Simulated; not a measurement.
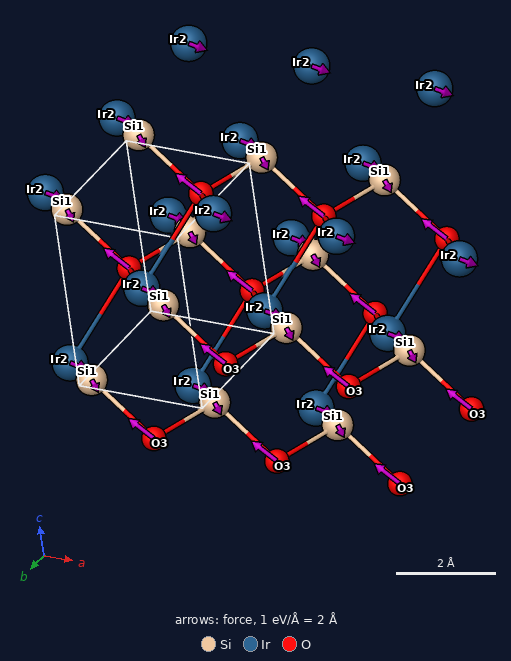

Starting geometry of a crystal of SiIrO (a generated structure, set up in Pm) (coarse preliminary run) with the computed forces as purple arrows. Style: ball-and-stick. Shown: the cell of the calculation, repeated 3 × 2 × 2 with one cell outlined, from a free direction.

All numbers below come from an electronic-structure code, DFT PBE, scalar-relativistic, plane waves, PAW.

The input:
```yaml
crystal:
  lattice:
    - [2.7175151047, 0.0, 0.0]
    - [0.0, 3.7703972835, 0.0]
    - [-0.5464257041, 0.0, 3.7543543477]
  atoms:
    - { symbol: Si, position: [0.4559489649, 0.5, 0.3137640149] }
    - { symbol: Ir, position: [0.640119953, 0.0, 0.65702267] }
    - { symbol: O, position: [0.9039310821, 0.5, 0.0292133152] }
basis:
  ecutwfc: 420
kpoints:
  mp_grid: { grid: [6, 4, 4] }
hamiltonian:
  xc: pbe
scf:
  occupations: { method: gaussian, width: 0.1 }
  lower_state_search: "off"
output:
  forces: true
  stress: true
  eigenvalues: true
relax:
  adjacent_minimum: "off"
  f_tol: 0.04
  max_steps: 70
  cell: { stress_tol: 0.4 }
```

Command:
```bash
dft run input.yaml --threads 1 --pin off --max-ram 2048MiB --backend cpu --events-out ev --progress --plain --runs-dir out
```

### Is this structure relaxed? If not, where do the atoms go?

It isn't relaxed: the largest force vector, on O3, is 0.35 eV/Å. The final displacements follow the starting forces only in part (cosine between the two patterns 0.80). The atom that moves furthest relative to the cell is O3 (0.25 Å along [−1 0 1]). Largest moves by element: O 0.25 Å, Ir 0.15 Å, Si 0.11 Å. The drawn cell changes as follows: a 2.718 → 2.656 Å (−2.3 %), b 3.770 → 3.395 Å (−10.0 %), c 3.794 → 4.850 Å (+27.8 %), β 98.3° → 105.9°; the volume changes by +9.3 %. Among the contacts that change: Ir2–O3 2.402 → 2.678 Å, Ir2–Ir2 2.718 → 2.656 Å, Si1–O3 1.740 → 1.703 Å, Si1–Ir2 2.305 → 2.282 Å. The space group (tolerance 0.01 Å) goes from Pm (No. 6) to Amm2 (No. 38). Over 12 accepted moves (15 points after the start) the energy falls by 0.565 eV per cell of the calculation. Largest force component: 0.3 eV/Å at the start, 0.034 eV/Å at the end. Pressure: 4.56 GPa at the start and 0.00 GPa at the end. The SCF was repeated 3 times at an unchanged geometry on a basis and grid sized afresh for the cell, which shifted the energy by 62.1 meV per cell of the calculation at most. The run took 59 s on 1 thread of Arm Neoverse V1 (shared host), peak memory 0.34 GiB.

Limits of the set-up: the k-point mesh may be coarse for a cell with partly filled bands.
